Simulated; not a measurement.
# Amorphous 61SiO₂-39B₂O₃ (mol %): density of states

Amorphous 61SiO₂-39B₂O₃ (mol %). The cell has 106 atoms. It was melted and quenched with a classical force field, then relaxed with the functional used here. Calculated with the PBE functional (a plane-wave cutoff of 420 eV and the Γ point alone). The curves show what each element contributes.

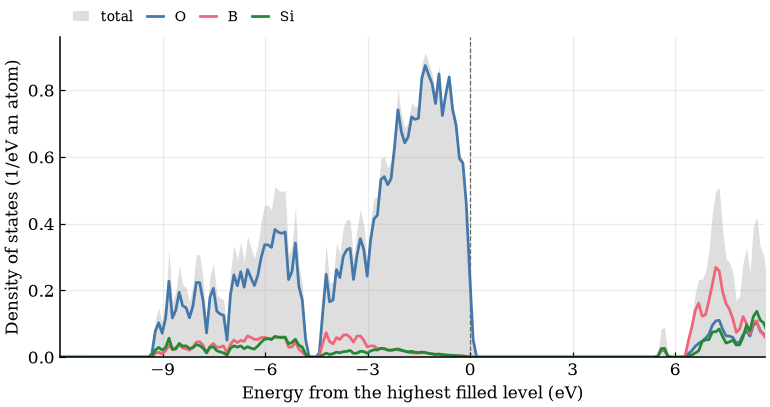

The gap between the highest filled and the lowest empty level is 5.6 eV. Only the Γ point was run; other k-points may narrow this a little. The uppermost 1.5 eV of filled states are almost all O p. In the first eV above the gap, B p has the largest share (about 50 %). Above the gap the curves fall short of the total, since atomic orbitals describe the empty states only in part. The lone peak at 5.6 eV is a single level: the Γ point catches only the bottom of that band, and more k-points would fill the empty stretch above it. PBE as a rule gives too small a gap. Another cell of the same composition would give somewhat different levels, above all at the edges of the gap, where single levels can stand apart from the rest.

Measured cost: 48 s on 4 threads of Intel Xeon at 2.50GHz (Skylake/Cascade Lake), shared host (SCF and DOS, PBE, Si17B22O67, 106 atoms, k-mesh 1×1×1, cutoff 420 eV).
